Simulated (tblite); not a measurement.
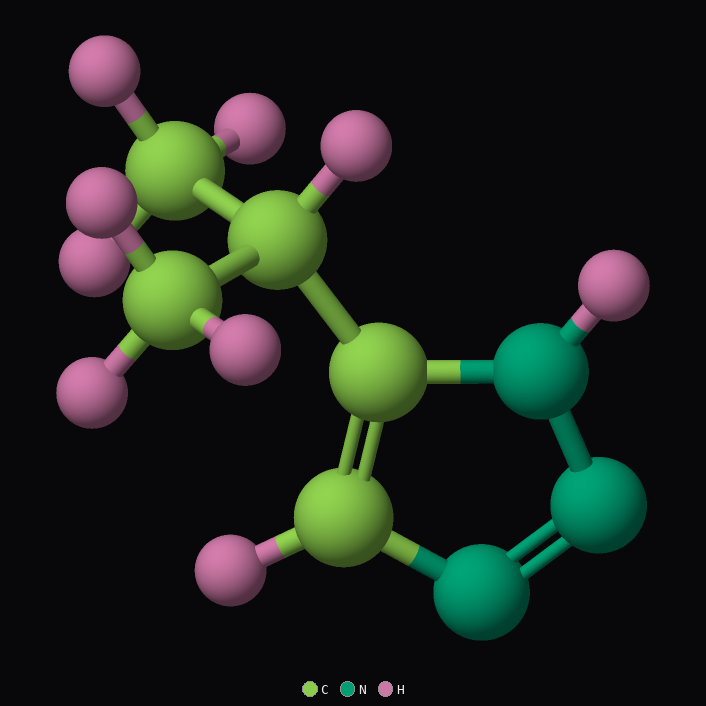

Figure made from data computed with tblite.

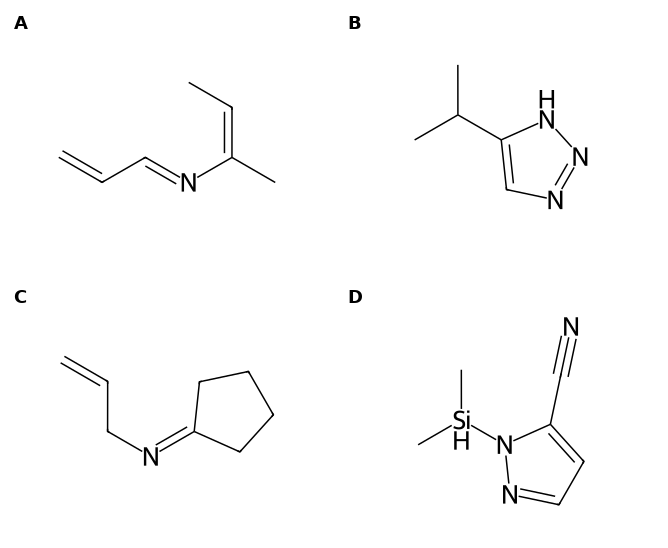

### Which structural formula matches the 3D model?

B, `CC(C)c1cnn[nH]1`.

Time and hardware: 4 timed runs behind this took 0.63 to 1.1 s of wall time each, on one thread of various AMD EPYC, Arm Neoverse and Intel Xeon processors. Shared hosts.
